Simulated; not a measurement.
Given this structure, the end point of a relaxation with the program, DFT, PAW plane waves, r2scan; the starting structure was generated, so it need not be a known form of this composition, written in its standard cell:

```cif
data_structure
_symmetry_space_group_name_H-M 'I4/mcm'
_symmetry_Int_Tables_number 140
_cell_length_a 9.3489
_cell_length_b 9.3489
_cell_length_c 5.0836
_cell_angle_alpha 90.000
_cell_angle_beta 90.000
_cell_angle_gamma 90.000
_cell_volume 444.32
loop_
_atom_site_label
_atom_site_type_symbol
_atom_site_symmetry_multiplicity
_atom_site_Wyckoff_symbol
_atom_site_fract_x
_atom_site_fract_y
_atom_site_fract_z
_atom_site_occupancy
Sb1 Sb 8 h 0.60541 0.10541 0.00000 1
Br1 Br 4 a 0.00000 0.00000 0.75000 1
```

Predict the [111] zone-axis pattern (200 kV, kinematic, B = 0.3 Å²).

The spots form a centred rectangular net whose two shortest vectors correspond to d = 6.61 Å and 4.47 Å, 70.3° apart. They are -1 1 0 and -1 0 1 (itself extinct). The pattern has symmetry 2mm. A glide plane extinguishes reflections such as 0 1 -1, 1 0 -1, 0 3 -3; reflections such as 1 -3 2, 3 -1 -2 are allowed by the space group alone, but for these atoms absent or too weak to see.

Strongest reflections with d > 1.30 Å, one of each family (|F|² from tabulated Gaussian fits of the electron scattering factors, times a small damping for the curvature of the Ewald sphere):

```json
{"hkl": "1 1 -2", "d (Å)": "2.372", "I (strongest = 100)": "100"}
{"hkl": "3 -2 -1", "d (Å)": "2.310", "I (strongest = 100)": "78"}
{"hkl": "4 -4 0", "d (Å)": "1.653", "I (strongest = 100)": "65"}
{"hkl": "2 -1 -1", "d (Å)": "3.229", "I (strongest = 100)": "59"}
{"hkl": "2 -2 0", "d (Å)": "3.305", "I (strongest = 100)": "29"}
{"hkl": "1 -1 0", "d (Å)": "6.611", "I (strongest = 100)": "25"}
```

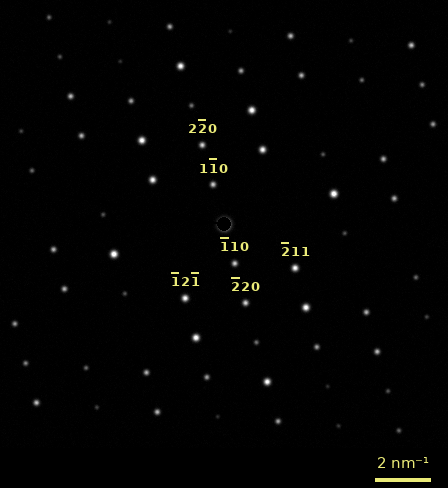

Calculated pattern, seen from the source side with [111] pointing towards the source.

Time and hardware: the run behind this (6 atoms in its input) took 21 min of wall time on 2 threads (processor not recorded). The command was `dft run input.yaml --threads 2 --pin off --max-ram 2560MiB --backend cpu --events-out ev --progress --plain --runs-dir out`. The program was a development build.
